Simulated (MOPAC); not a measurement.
## Run report: BSiH$_{2}$ClO, geometry relaxation

- system: BSiH$_{2}$ClO, multiplicity 3
- method: PM7-HH, unrestricted, dispersion built in, COSMO solvent water (MOPAC 23.2.5)

The geometry was optimised with PM7-HH.

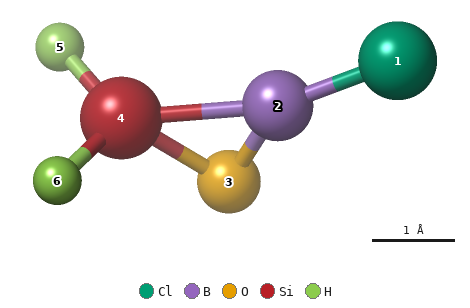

Fig. 1: The starting structure (ball-and-stick view, seen at a tilt; atoms are numbered from 1 in the order of the input).

The input (run.mop):
```
TRIPLET EPS=78.4 EF UHF GNORM=0.5 CYCLES=200 CHARGE=0 PM7-HH AUX(PRECISION=6) THREADS=1
BClH2OSi

Cl    -0.055385 +1    -2.713611 +1     0.442392 +1
B     -0.159189 +1    -1.082512 +1     0.116391 +1
O     -1.023778 +1    -0.090732 +1    -0.392179 +1
Si     0.362626 +1     0.779329 +1    -0.003567 +1
H      1.140046 +1     1.286803 +1    -1.112832 +1
H      0.268332 +1     1.663230 +1     1.137222 +1
```

Run on 1 thread of Arm Neoverse N1, 98 GiB of memory available, shared host.

Command:
```bash
mopac run.mop
```

Output:
```
MOPAC v23.2.5
PM7-HH CALCULATION RESULTS

 *  PM7        - The PM7 Hamiltonian to be used
 *  TRIPLET    - SPIN STATE DEFINED AS A TRIPLET
 *  UHF        - UNRESTRICTED HARTREE-FOCK CALCULATION
 *
 *
 *
 *                 CHARGE ON SYSTEM = 0
 *
 *
 *
 *  EPS=78.4   - USE COSMO IMPLICIT SOLVATION MODEL
 *  EF         - USE EF ROUTINE FOR MINIMUM SEARCH
 *  THREADS=1  - MULTI-THREADING NOT USED
 *  CYCLES=    - DO A MAXIMUM OF 200 STEPS
 *  GNORM      - EXIT WHEN GRADIENT NORM DROPS BELOW 0.500
 *  AUX        - OUTPUT AUXILIARY INFORMATION
TRIPLET EPS=78.4 EF UHF GNORM=0.5 CYCLES=200 CHARGE=0 PM7-HH AUX(PRECISION=6) THREADS=1
 BClH2OSi

   ATOM   CHEMICAL          X               Y               Z
  NUMBER   SYMBOL      (ANGSTROMS)     (ANGSTROMS)     (ANGSTROMS)

     1      Cl         -0.05538500  *  -2.71361100  *   0.44239200  *
     2       B         -0.15918900  *  -1.08251200  *   0.11639100  *
     3       O         -1.02377800  *  -0.09073200  *  -0.39217900  *
     4      Si          0.36262600  *   0.77932900  *  -0.00356700  *
     5       H          1.14004600  *   1.28680300  *  -1.11283200  *
     6       H          0.26833200  *   1.66323000  *   1.13722200  *

          CARTESIAN COORDINATES

    NO.       ATOM           X           Y           Z

     1        Cl         -0.0554     -2.7136      0.4424
     2         B         -0.1592     -1.0825      0.1164
     3         O         -1.0238     -0.0907     -0.3922
     4        Si          0.3626      0.7793     -0.0036
     5         H          1.1400      1.2868     -1.1128
     6         H          0.2683      1.6632      1.1372

           Empirical Formula: H2 O Cl B Si  =     6 atoms

      MOLECULAR POINT GROUP   :   Cs

 TRIPLET STATE CALCULATION

          UHF CALCULATION, NO. OF ALPHA ELECTRONS =   12
                           NO. OF BETA  ELECTRONS =   10

          Geometry optimization using EF

          DIAGONAL MATRIX USED AS START HESSIAN
```

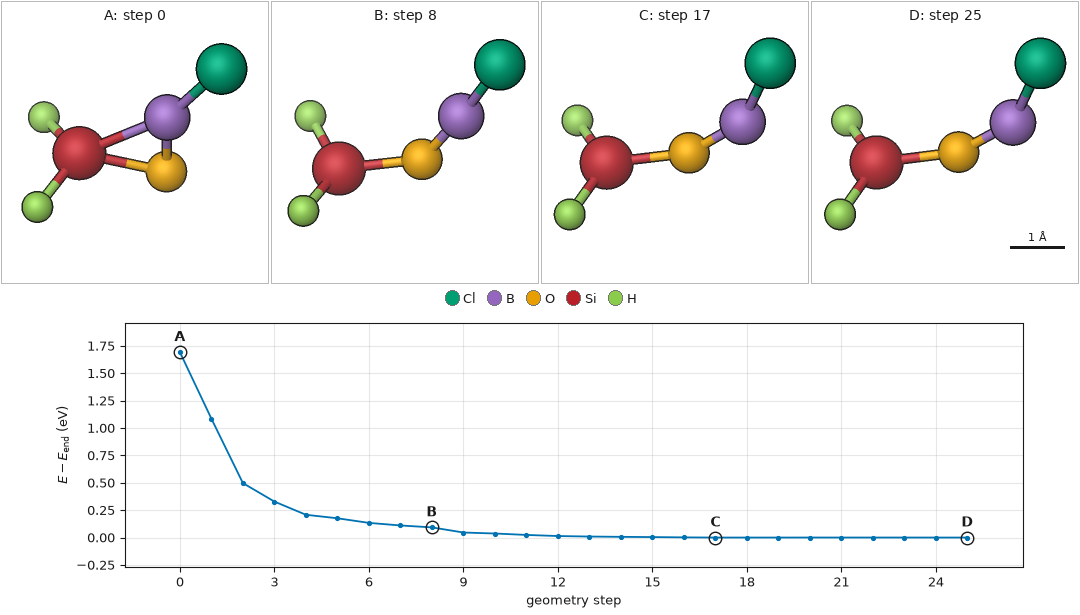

Fig. 2: Frames of the relaxation (ball-and-stick view, seen at a tilt) above the curves, on which the letters mark them (steps are counted from 0).

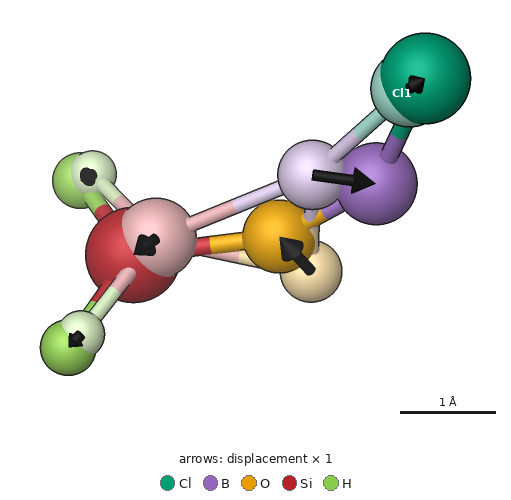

Fig. 3: Start (faint) and end (solid) with the displacements as black arrows, at true length (ball-and-stick view, seen at a tilt). The two geometries are laid on each other by the best rigid fit. B2 moves most after the best rigid fit: 0.68 Å. By element the largest moves are B 0.68 Å, O 0.59 Å, Si 0.35 Å, Cl 0.24 Å, H 0.21 Å. Among the contacts that change: B2–Si4 1.937 → 2.813 Å, O3–Si4 1.682 → 1.575 Å, B2–O3 1.411 → 1.315 Å, Si4–H5 1.447 → 1.437 Å. Bonds break: B2–Si4 (1.94 → 2.81 Å). Among the angles that change: B2–O3–Si4 77.0° → 153.3°, H5–Si4–H6 115.2° → 127.0°, Cl1–B2–O3 142.8° → 147.1°. After 25 geometry steps the energy has fallen by 1.693 eV. The largest force component goes from 4.4 to 0.0081 eV/Å. (Atoms are counted from 1 in the order of the input.)

```
 CYCLE:     1 TIME:   0.023 TIME LEFT:  2.00D  GRAD.:   147.149 HEAT: -45.14799
 CYCLE:     2 TIME:   0.012 TIME LEFT:  2.00D  GRAD.:   133.056 HEAT: -59.15609
 CYCLE:     3 TIME:   0.008 TIME LEFT:  2.00D  GRAD.:   100.716 HEAT: -72.71711
 CYCLE:     4 TIME:   0.020 TIME LEFT:  2.00D  GRAD.:    74.842 HEAT: -76.60696
 CYCLE:     5 TIME:   0.008 TIME LEFT:  2.00D  GRAD.:    29.785 HEAT: -79.38680
 CYCLE:     6 TIME:   0.012 TIME LEFT:  2.00D  GRAD.:    43.195 HEAT: -80.12566
 CYCLE:     7 TIME:   0.008 TIME LEFT:  2.00D  GRAD.:    31.511 HEAT: -81.09440
 CYCLE:     8 TIME:   0.012 TIME LEFT:  2.00D  GRAD.:    23.698 HEAT: -81.63834
 CYCLE:     9 TIME:   0.008 TIME LEFT:  2.00D  GRAD.:    14.602 HEAT: -82.04273
 CYCLE:    10 TIME:   0.008 TIME LEFT:  2.00D  GRAD.:    15.818 HEAT: -83.12400
 CYCLE:    11 TIME:   0.008 TIME LEFT:  2.00D  GRAD.:    12.555 HEAT: -83.33139
 CYCLE:    12 TIME:   0.008 TIME LEFT:  2.00D  GRAD.:     9.833 HEAT: -83.63267
 CYCLE:    13 TIME:   0.012 TIME LEFT:  2.00D  GRAD.:     8.782 HEAT: -83.86362
 CYCLE:    14 TIME:   0.020 TIME LEFT:  2.00D  GRAD.:    11.379 HEAT: -83.97036
 CYCLE:    15 TIME:   0.004 TIME LEFT:  2.00D  GRAD.:     5.107 HEAT: -84.03413
 CYCLE:    16 TIME:   0.008 TIME LEFT:  2.00D  GRAD.:     4.783 HEAT: -84.08402
 CYCLE:    17 TIME:   0.012 TIME LEFT:  2.00D  GRAD.:     6.653 HEAT: -84.14714
 CYCLE:    18 TIME:   0.008 TIME LEFT:  2.00D  GRAD.:     2.197 HEAT: -84.18515
 CYCLE:    19 TIME:   0.008 TIME LEFT:  2.00D  GRAD.:     1.244 HEAT: -84.18355
 CYCLE:    20 TIME:   0.008 TIME LEFT:  2.00D  GRAD.:     0.942 HEAT: -84.18510
 CYCLE:    21 TIME:   0.012 TIME LEFT:  2.00D  GRAD.:     1.171 HEAT: -84.17874
 CYCLE:    22 TIME:   0.012 TIME LEFT:  2.00D  GRAD.:     0.666 HEAT: -84.18078
 CYCLE:    23 TIME:   0.004 TIME LEFT:  2.00D  GRAD.:     0.597 HEAT: -84.18107
 CYCLE:    24 TIME:   0.012 TIME LEFT:  2.00D  GRAD.:     1.084 HEAT: -84.18070
 CYCLE:    25 TIME:   0.008 TIME LEFT:  2.00D  GRAD.:     0.503 HEAT: -84.18371
 CYCLE:    26 TIME:   0.008 TIME LEFT:  2.00D  GRAD.:     0.410 HEAT: -84.18356

     GRADIENT =  0.40991 IS LESS THAN CUTOFF =  0.50000

 -------------------------------------------------------------------------------
 TRIPLET EPS=78.4 EF UHF GNORM=0.5 CYCLES=200 CHARGE=0 PM7-HH AUX(PRECISION=6) THREADS=1
 BClH2OSi

     GEOMETRY OPTIMISED USING EIGENVECTOR FOLLOWING (EF).
     SCF FIELD WAS ACHIEVED

                              PM7-HH CALCULATION

          FINAL HEAT OF FORMATION =        -84.18357 KCAL/MOL =    -352.22407 KJ/MOL
          VAN DER WAALS AREA      =        126.79 SQUARE ANGSTROMS

          DIELECTRIC ENERGY       =         -0.08947 EV
          COSMO AREA              =        126.79 SQUARE ANGSTROMS
          COSMO VOLUME            =        114.87 CUBIC ANGSTROMS

          GRADIENT NORM           =          0.40991          =       0.16735 PER ATOM
          IONIZATION POTENTIAL    =          7.886316 EV
          ALPHA SOMO LUMO (EV)    =         -7.886 -0.393
          BETA  SOMO LUMO (EV)    =        -11.720 -1.588
          NO. OF ALPHA ELECTRONS  =         12
          NO. OF BETA  ELECTRONS  =         10
          MOLECULAR WEIGHT        =         92.3637         POINT GROUP:  Cs

          MOLECULAR DIMENSIONS (Angstroms)

            Atom       Atom       Distance
            H     5   Cl     1     4.89446
            H     6   Cl     1     2.47187
            O     3   Cl     1     0.94380

          SCF CALCULATIONS        =         30

          WALL-CLOCK TIME         =      0.277 SECONDS
          COMPUTATION TIME        =      0.277 SECONDS

   ATOM   CHEMICAL          X               Y               Z
  NUMBER   SYMBOL      (ANGSTROMS)     (ANGSTROMS)     (ANGSTROMS)

     1      Cl         -0.05756033  *  -2.89986255  *   0.48225431  *
     2       B         -0.69006655  *  -1.45050761  *  -0.04666303  *
     3       O         -0.50903256  *  -0.15694977  *  -0.20077901  *
     4      Si          0.32697407  *   1.17205295  *  -0.07421662  *
     5       H          1.12110592  *   1.53732313  *  -1.21417853  *
     6       H          0.17610883  *   1.91323615  *   1.14650725  *

                             CARTESIAN COORDINATES

   1   Cl       -0.057560329    -2.899862547     0.482254307
   2    B       -0.690066545    -1.450507613    -0.046663030
   3    O       -0.509032559    -0.156949770    -0.200779011
   4   Si        0.326974073     1.172052951    -0.074216619
   5    H        1.121105918     1.537323129    -1.214178530
   6    H        0.176108830     1.913236146     1.146507249

           Empirical Formula: H2 O Cl B Si  =     6 atoms

      MOLECULAR POINT GROUP   :   Cs

          ALPHA EIGENVALUES
 -31.09880 -25.85632 -18.85998 -16.23636 -15.51677 -15.49225 -14.37961 -12.84367
 -12.10878 -11.77394  -9.36638  -7.88632  -0.39331   0.98298   1.50744   3.46894
   4.06329   6.25731  20.84604  21.47298  21.78318  22.54620  23.42049  69.60248
  69.61542  69.73250  69.90829  69.92395

           BETA EIGENVALUES
 -30.64289 -25.47591 -18.60676 -15.95431 -15.35292 -15.33166 -13.81230 -12.85722
 -11.76175 -11.71990  -1.58812  -0.53144  -0.49358   1.09348   1.41237   3.42498
   4.16218   6.81665  21.13941  21.72445  22.14478  22.62725  23.54779  69.62659
  69.64762  69.79497  69.95681  69.98263

              NET ATOMIC CHARGES AND DIPOLE CONTRIBUTIONS

  ATOM NO.   TYPE          CHARGE      No. of ELECS.   s-Pop       p-Pop       d-Pop
    1         Cl          -0.145566        7.1456     1.98317     5.16006     0.00234
    2          B           0.339258        2.6607     0.69010     1.97064
    3          O          -0.531492        6.5315     1.61490     4.91659
    4         Si           0.199695        3.8003     0.89706     2.72541     0.17784
    5          H           0.069616        0.9304     0.93038
    6          H           0.068488        0.9315     0.93151
 DIPOLE           X         Y         Z       TOTAL
 POINT-CHG.     0.962     2.332    -0.001     2.523
 HYBRID         0.116    -0.313     0.128     0.357
 SUM            1.077     2.020     0.128     2.292

          ATOMIC ORBITAL ELECTRON POPULATIONS

     Atom    s        px        py        pz      x^2-y^2     xz        z^2       yz        xy
    1 Cl   1.98317   1.84508   1.47933   1.83565   0.00104   0.00005   0.00034   0.00048   0.00042
    2  B   0.69010   0.91073   0.63231   0.42760
    3  O   1.61490   1.71338   1.45971   1.74351
    4 Si   0.89706   0.94303   0.68570   1.09668   0.03622   0.02481   0.02758   0.04639   0.04284
    5  H   0.93038
    6  H   0.93151

                    (SZ)    =    1.000000
                    (S**2)  =    2.005931

          ATOMIC ORBITAL SPIN POPULATIONS

    Atom   Total    s     px     py     pz   x^2-y^2  xz     z^2    yz     xy
         Atomic
    1 Cl  0.0908  0.001  0.052  0.027  0.011  0.000  0.000  0.000  0.000  0.000
    2  B  0.7953  0.154  0.548  0.016  0.078
    3  O  0.1406  0.017  0.076  0.020  0.027
    4 Si  1.0126  0.036  0.591  0.234  0.153  0.001 -0.001 -0.001 -0.000 -0.000
    5  H -0.0196 -0.020
    6  H -0.0197 -0.020

 *                    *
 * JOB ENDED NORMALLY *
 *                    *

 TOTAL JOB TIME:             0.28 SECONDS

 == MOPAC DONE ==
```

Trajectory as extended XYZ (Å, eV, eV/Å), 17 of the 26 frames kept, from step=0 to step=25:
```
6
Properties=species:S:1:pos:R:3:forces:R:3 step=0 energy=-1.95780
Cl   -0.0554   -2.7136    0.4424    0.0241   0.1436  -0.0096
B    -0.1592   -1.0825    0.1164   -2.2059  -3.3693  -0.2675
O    -1.0238   -0.0907   -0.3922    1.6842  -0.8647   0.7800
Si    0.3626    0.7793   -0.0036    0.1570   4.4238  -0.6947
H     1.1400    1.2868   -1.1128    0.1830  -0.1786   0.0580
H     0.2683    1.6632    1.1372    0.1575  -0.1548   0.1338
6
Properties=species:S:1:pos:R:3:forces:R:3 step=2 energy=-3.15331
Cl   -0.0830   -2.8185    0.4834   -0.0137   0.1996  -0.1579
B    -0.2812   -1.2437   -0.0108    0.3103  -3.0356   0.6605
O    -0.8651   -0.1328   -0.3073    0.6562   2.6696  -0.1569
Si    0.3408    1.0293   -0.0464   -1.2288   0.1052   0.0728
H     1.1818    1.2801   -1.1680    0.2025   0.1156  -0.1671
H     0.2728    1.6679    1.2537    0.0736  -0.0544  -0.2514
6
Properties=species:S:1:pos:R:3:forces:R:3 step=3 energy=-3.32199
Cl   -0.0837   -2.8579    0.4917    0.0068  -0.1159  -0.0468
B    -0.3090   -1.3347   -0.0127   -0.9749   1.1935  -0.2827
O    -0.7929   -0.0506   -0.2972    0.4902  -2.1704   0.3290
Si    0.3000    1.0652   -0.0584    0.7852   1.1501  -0.1207
H     1.2029    1.2878   -1.2093   -0.4196   0.0500   0.7085
H     0.2746    1.6746    1.2750    0.1123  -0.1073  -0.5873
6
Properties=species:S:1:pos:R:3:forces:R:3 step=5 energy=-3.47458
Cl   -0.0953   -2.8796    0.4845    0.0870  -0.3628   0.0417
B    -0.3665   -1.3605   -0.0140   -0.2829  -0.2918   0.0672
O    -0.7179   -0.1130   -0.2525    0.3672   0.5645  -0.0961
Si    0.2903    1.1462   -0.0947   -0.6510  -0.1210   1.1594
H     1.2082    1.3050   -1.1428    0.4402   0.2485  -0.5265
H     0.2786    1.6916    1.2694    0.0395  -0.0373  -0.6456
6
Properties=species:S:1:pos:R:3:forces:R:3 step=6 energy=-3.51659
Cl   -0.1002   -2.8965    0.4841    0.1399  -0.5295   0.1117
B    -0.4038   -1.3894   -0.0149   -0.2764   0.0028  -0.0069
O    -0.6650   -0.1251   -0.2428    0.3118   0.7113  -0.0554
Si    0.2758    1.1866   -0.0880    0.0294  -0.6653  -0.4309
H     1.2227    1.3207   -1.1807   -0.2133   0.1917   0.2369
H     0.2819    1.7061    1.2379    0.0086   0.2892   0.1446
6
Properties=species:S:1:pos:R:3:forces:R:3 step=8 energy=-3.55771
Cl   -0.0967   -2.9206    0.4842    0.0483  -0.0264  -0.0247
B    -0.4438   -1.4019   -0.0104   -0.2574   0.1080   0.0120
O    -0.6271   -0.1098   -0.2347    0.0084  -0.3534  -0.0323
Si    0.2676    1.1969   -0.0986    0.2424  -0.1721   0.0345
H     1.2235    1.3546   -1.1581   -0.0239   0.2010  -0.0356
H     0.2831    1.7404    1.2242   -0.0178   0.2429   0.0461
6
Properties=species:S:1:pos:R:3:forces:R:3 step=9 energy=-3.60460
Cl   -0.0887   -2.9428    0.4709    0.0217   0.0601   0.0179
B    -0.5562   -1.4261    0.0288   -0.1025  -0.1487  -0.0520
O    -0.5442   -0.1405   -0.2348   -0.0195   0.0769   0.0469
Si    0.2658    1.2142   -0.1041    0.4024   0.0710   0.2883
H     1.2262    1.4716   -1.1511   -0.1744   0.0532   0.0294
H     0.2801    1.8657    1.1963   -0.1276  -0.1125  -0.3305
6
Properties=species:S:1:pos:R:3:forces:R:3 step=11 energy=-3.62666
Cl   -0.0752   -2.9337    0.4729    0.0111   0.0395   0.0173
B    -0.6291   -1.4454    0.0022   -0.0373  -0.0306  -0.0500
O    -0.5208   -0.1535   -0.2149    0.0368   0.1079   0.0480
Si    0.2872    1.1984   -0.0928    0.2547  -0.0700  -0.1145
H     1.1981    1.5491   -1.1507   -0.1085  -0.0687  -0.0735
H     0.2607    1.9324    1.1332   -0.1568   0.0219   0.1727
6
Properties=species:S:1:pos:R:3:forces:R:3 step=12 energy=-3.63667
Cl   -0.0698   -2.9247    0.4780    0.0088   0.0502  -0.0002
B    -0.6365   -1.4478   -0.0208   -0.0482  -0.0737  -0.0114
O    -0.5327   -0.1508   -0.2077    0.0668   0.1125   0.0168
Si    0.2995    1.1859   -0.0870    0.2077  -0.0043  -0.1007
H     1.1833    1.5547   -1.1619   -0.1003  -0.0917  -0.0585
H     0.2504    1.9363    1.1296   -0.1347   0.0070   0.1541
6
Properties=species:S:1:pos:R:3:forces:R:3 step=14 energy=-3.64406
Cl   -0.0602   -2.9020    0.4886    0.0337  -0.0189   0.0027
B    -0.6362   -1.4496   -0.0652   -0.0909   0.0658   0.0134
O    -0.5651   -0.1404   -0.1978    0.1446   0.0188  -0.0397
Si    0.3259    1.1631   -0.0749    0.0003   0.0318   0.0347
H     1.1463    1.5276   -1.1996   -0.0581  -0.0614   0.0068
H     0.2193    1.9136    1.1470   -0.0296  -0.0362  -0.0180
6
Properties=species:S:1:pos:R:3:forces:R:3 step=16 energy=-3.64897
Cl   -0.0583   -2.9063    0.4818   -0.0200   0.0445   0.0050
B    -0.6819   -1.4525   -0.0421    0.0468   0.1601  -0.0396
O    -0.5149   -0.1529   -0.2065   -0.0227  -0.1648   0.0613
Si    0.3207    1.1762   -0.0731    0.0600  -0.0451  -0.0909
H     1.1332    1.5302   -1.2047   -0.0210   0.0011   0.0027
H     0.1982    1.9272    1.1413   -0.0431   0.0043   0.0616
6
Properties=species:S:1:pos:R:3:forces:R:3 step=17 energy=-3.65061
Cl   -0.0561   -2.8993    0.4841   -0.0069   0.0217   0.0020
B    -0.6792   -1.4503   -0.0525    0.0047   0.0349  -0.0087
O    -0.5248   -0.1512   -0.2042    0.0079  -0.0489   0.0300
Si    0.3274    1.1690   -0.0701    0.0141  -0.0126  -0.0514
H     1.1235    1.5212   -1.2131   -0.0031   0.0102   0.0080
H     0.1901    1.9188    1.1458   -0.0167  -0.0052   0.0201
6
Properties=species:S:1:pos:R:3:forces:R:3 step=19 energy=-3.65061
Cl   -0.0552   -2.8962    0.4841   -0.0033  -0.0059   0.0035
B    -0.6861   -1.4512   -0.0558   -0.0010   0.0113   0.0082
O    -0.5201   -0.1541   -0.2008    0.0173   0.0000   0.0046
Si    0.3292    1.1678   -0.0703   -0.0182  -0.0050  -0.0034
H     1.1189    1.5237   -1.2150    0.0119   0.0147  -0.0087
H     0.1839    1.9187    1.1456   -0.0067  -0.0151  -0.0042
6
Properties=species:S:1:pos:R:3:forces:R:3 step=20 energy=-3.65034
Cl   -0.0570   -2.8992    0.4814   -0.0062  -0.0120   0.0097
B    -0.6965   -1.4516   -0.0465    0.0159  -0.0035  -0.0042
O    -0.5020   -0.1601   -0.2003   -0.0159   0.0176   0.0105
Si    0.3242    1.1738   -0.0736    0.0247  -0.0045  -0.0159
H     1.1220    1.5331   -1.2126   -0.0035   0.0117  -0.0021
H     0.1799    1.9201    1.1447   -0.0150  -0.0092   0.0021
6
Properties=species:S:1:pos:R:3:forces:R:3 step=22 energy=-3.65044
Cl   -0.0566   -2.8984    0.4826   -0.0041  -0.0069   0.0040
B    -0.6911   -1.4512   -0.0503    0.0053  -0.0055   0.0061
O    -0.5097   -0.1573   -0.1999   -0.0026   0.0080   0.0000
Si    0.3262    1.1716   -0.0730    0.0116   0.0021  -0.0063
H     1.1214    1.5308   -1.2136   -0.0006   0.0097  -0.0024
H     0.1809    1.9175    1.1456   -0.0096  -0.0074  -0.0014
6
Properties=species:S:1:pos:R:3:forces:R:3 step=23 energy=-3.65042
Cl   -0.0579   -2.9006    0.4828   -0.0093   0.0153  -0.0022
B    -0.6881   -1.4504   -0.0479    0.0088  -0.0139   0.0074
O    -0.5109   -0.1560   -0.1993    0.0115  -0.0078  -0.0196
Si    0.3275    1.1722   -0.0753    0.0038   0.0099   0.0103
H     1.1223    1.5399   -1.2149   -0.0184  -0.0077   0.0149
H     0.1751    1.9100    1.1478    0.0036   0.0041  -0.0107
6
Properties=species:S:1:pos:R:3:forces:R:3 step=25 energy=-3.65055
Cl   -0.0576   -2.8999    0.4823   -0.0053  -0.0007   0.0044
B    -0.6901   -1.4505   -0.0467    0.0072  -0.0042   0.0010
O    -0.5090   -0.1570   -0.2008    0.0027  -0.0010  -0.0081
Si    0.3270    1.1721   -0.0742    0.0053   0.0031   0.0008
H     1.1211    1.5373   -1.2142   -0.0075   0.0016   0.0038
H     0.1761    1.9132    1.1465   -0.0024   0.0013  -0.0019
```

Key numbers:

- outcome: converged
- heat of formation: −84.18 kcal/mol
- basis functions: 28
- largest force: 0.009 eV/Å
- ⟨S²⟩: 2.006
- dipole moment: 2.29 D
- peak memory: 0.069 GiB

MOPAC's energies along a path are heats of formation.
